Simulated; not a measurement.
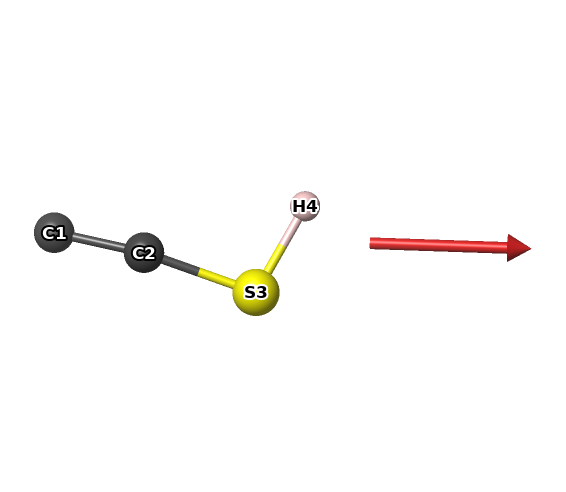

The arrow beside the molecule shows the direction of the dipole moment, from the negative to the positive end (its length means nothing). State: neutral, doublet. Computed geometry: PBE-D4/def2-SVP optimisation. No frequency run is at hand to confirm it as a minimum. Level of theory: UKS PBE-D4/def2-SVP.

How large is the dipole moment?

Answer. 4.19 D; it points from the side of C1 to the side of H4 (the outermost atoms at the two ends).

A run of the calculation behind this (4 atoms in its input) took 33 s of wall time on 2 threads of Intel Xeon Platinum 8259CL. The host was shared, and the program was a development build.
